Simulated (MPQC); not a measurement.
# N2H (dinitrogen monohydride) at ROXalpha/6-311++G(d,p)

Aim: the vertical ionisation energy of N2H (dinitrogen monohydride) at ROXalpha/6-311++G**, from 2 runs. 

The results are computed with MPQC 2.3.1.

3 further runs of the same task are left out: 1 that didn't finish, 2 set aside as unsound or not needed.

## Step 1: Starting point

N2H: 3 atoms, total charge 0, spin state doublet. SMILES: `[N]=N`. Geometry: relaxed at GFN2-xTB.

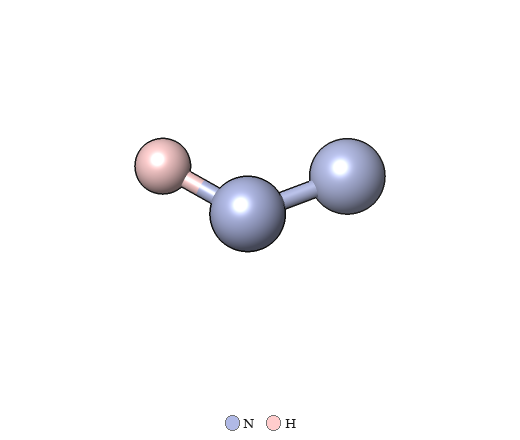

The structure, seen from a chosen angle (nitrogen light blue, hydrogen pink).

## Step 2: A single-point energy at ROXalpha/6-311++G(d,p)

mol.in

```
% HN2
molecule<Molecule>: (
  symmetry = c1
  unit = angstrom
  { atoms geometry } = {
    N  [ 0.715210      -0.640440       0.325220 ]
    N  [ -0.243160      -0.185380      -0.152740 ]
    H  [ -0.472040       0.825820      -0.172480 ]
  }
)
basis<GaussianBasisSet>: (
  name = "6-311++G**"
  molecule = $:molecule
)
mpqc: (
  checkpoint = no
  savestate = no
  restart = no
  do_energy = yes
  do_gradient = no
  optimize = no
  mole<HSOSKS>: (
    molecule = $:molecule
    basis = $:basis
    total_charge = 0
    multiplicity = 2
    memory = 1000000000
    print_evals = yes
    print_npa = yes
    maxiter = 60
    functional<StdDenFunctional>: ( name = "XALPHA" )
    integrator<RadialAngularIntegrator>: ( grid = medium )
    guess_wavefunction<HSOSHF>: (
      molecule = $:molecule
      total_charge = 0
      multiplicity = 2
      memory = 1000000000
      value_accuracy = 1e-3
      basis<GaussianBasisSet>: (
        name = "STO-2G"
        molecule = $:molecule
      )
    )
  )
)
```

Started as:

```bash
$ mpqc mol.in > mol.out
```

What it wrote:

```text
MPQC: Massively Parallel Quantum Chemistry
[...]
      HSOSSCF::init: total charge = 0
[...]
      iter     1 energy = -104.4456825307 delta = 5.65011e-01
[...]
  Integrated electron density error = 0.000128012553
  iter     1 energy = -108.2356605418 delta = 1.72560e-01
  Integrated electron density error = -0.000012216370
  iter     2 energy = -108.7650662362 delta = 1.35181e-01
[...]
  Integrated electron density error = 0.000007144668
  iter     9 energy = -108.7890432064 delta = 2.84932e-05
  Integrated electron density error = 0.000007147089
  iter    10 energy = -108.7890433502 delta = 9.99281e-06
  Integrated electron density error = 0.000007148342
  iter    11 energy = -108.7890433598 delta = 3.10893e-06
  Integrated electron density error = 0.000007148518
  iter    12 energy = -108.7890433618 delta = 1.23474e-06
[...]
  LUMO is     9   A =  -0.069151
  total scf energy = -108.7890433618
Value of the MolecularEnergy: -108.7890433618
[...]
        symmetry = c1
[...]
        nbasis = 51
[...]
```

Wall time 1.4 s (1 thread of Arm Neoverse V1, shared host).

## Step 3: The singlet cation at the same level

mol.in

```
molecule<Molecule>: (
    symmetry = c1
    unit = angstrom
    { atoms geometry } = {
        N  [ 0.715210      -0.640440       0.325220 ]
        N  [ -0.243160      -0.185380      -0.152740 ]
        H  [ -0.472040       0.825820      -0.172480 ]
    }
)
basis<GaussianBasisSet>: (
    name = "6-311++G**"
    molecule = $:molecule
)
mpqc: (
    checkpoint = no
    savestate = no
    restart = no
    do_energy = yes
    do_gradient = no
    optimize = no
    mole<CLKS>: (
        molecule = $:molecule
        basis = $:basis
        total_charge = 1
        memory = 1000000000
        print_evals = yes
        print_npa = yes
        maxiter = 60
        functional<StdDenFunctional>: ( name = "XALPHA" )
        integrator<RadialAngularIntegrator>: ( grid = medium )
        guess_wavefunction<CLHF>: (
            molecule = $:molecule
            total_charge = 1
            memory = 1000000000
            value_accuracy = 1e-3
            basis<GaussianBasisSet>: (
                name = "STO-2G"
                molecule = $:molecule
            )
        )
    )
)
```

Started as:

```bash
$ mpqc mol.in > mol.out
```

What it wrote:

```text
MPQC: Massively Parallel Quantum Chemistry
[...]
      CLSCF::init: total charge = 1
[...]
      nbasis = 11
[...]
      iter     1 energy = -104.2029637541 delta = 5.33638e-01
[...]
  Integrated electron density error = 0.000123089288
  iter     1 energy = -107.9595712749 delta = 1.68592e-01
  Integrated electron density error = 0.000004392781
  iter     2 energy = -108.4043477621 delta = 1.38137e-01
[...]
  Integrated electron density error = 0.000003631893
  iter     8 energy = -108.4788310441 delta = 9.15634e-05
  Integrated electron density error = 0.000003634660
  iter     9 energy = -108.4788312676 delta = 2.36638e-05
  Integrated electron density error = 0.000003633873
  iter    10 energy = -108.4788313553 delta = 8.73090e-06
  Integrated electron density error = 0.000003633954
  iter    11 energy = -108.4788313583 delta = 1.90949e-06
[...]
  LUMO is     8   A =  -0.487199
  total scf energy = -108.4788313583
Value of the MolecularEnergy: -108.4788313583
[...]
        symmetry = c1
[...]
```

Run time: 0.95 s. Hardware: 1 thread of Arm Neoverse V1, shared host.

## Step 4: Summary of results

At ROXalpha/6-311++G**:

| quantity | value |
| --- | --- |
| doublet N2H: total energy | -108.78904 Eh |
| singlet cation: total energy | -108.47883 Eh |
| singlet cation: HOMO energy | -19.31 eV |
| singlet cation: LUMO energy | -13.26 eV |
| singlet cation: HOMO–LUMO gap | 6.06 eV |
| vertical ionisation energy (to the singlet cation) | 8.441 eV |

In words: The vertical ionisation energy comes to 8.44 eV (195 kcal/mol). Only the singlet of the ionised species was computed; a triplet could lie lower.
